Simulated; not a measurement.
# CN on Mg(0001): the two faces of one slab

A Mg(0001) slab of 4 atomic planes with 0.25 of a monolayer of CN on its upper face alone (a = 3.190 Å in the plane for the 1 × 1 cell; the run's own cell, to which the k-points belong, is 2 × 2). Each panel weighs the states by their share in the outer region on that side and the vacuum beyond, unfolded onto the zone of the 1 × 1 surface cell. Taken from a PBE calculation by the program (a plane-wave cutoff of 420 eV and 6 × 6 × 1 k-points). Zero is the Fermi level.

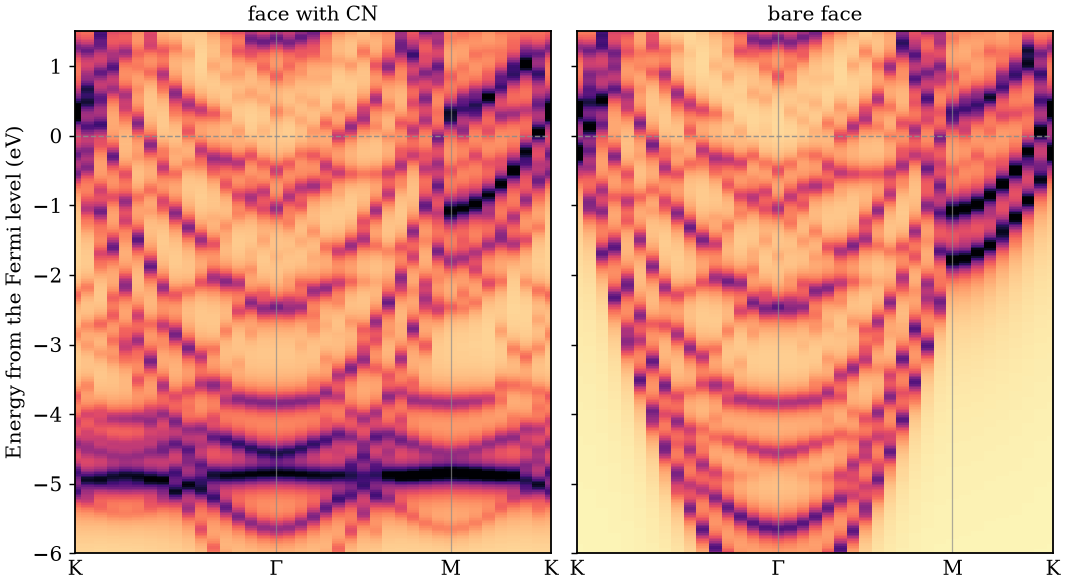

Some levels keep to one side. These, for example, have over 60 % of the weight in the outer layers of one face and under 10 % in those of the other:

| held by | point | energy (eV) | share there (%) | share at the other face (%) |
| --- | --- | --- | --- | --- |
| face with CN | Γ | −4.85 | 100 | 0 |
| bare face | K | 0.38 | 78 | 5 |

The region with CN holds one atomic plane of Mg and that of the other face two, so Mg's own bands carry less weight in the former. For comparison, half of the levels shown have more than 28 % of their weight in the outer layers with CN and more than 41 % in those of the other face. In so thin a slab bulk bands appear as separate lines too, which reach both faces. For this picture levels are drawn 200 meV wide (full width at half height); dark means much weight. Each panel has its own colour scale. Spin–orbit coupling is left out.

Cost of the run (SCF, states at listed k-points, fields at the nuclei and DOS, PBE, Mg16CN, 18 atoms, k-mesh 6×6×1, cutoff 420 eV): 2.1 min of wall time on 8 threads of Arm Neoverse V1, shared host.
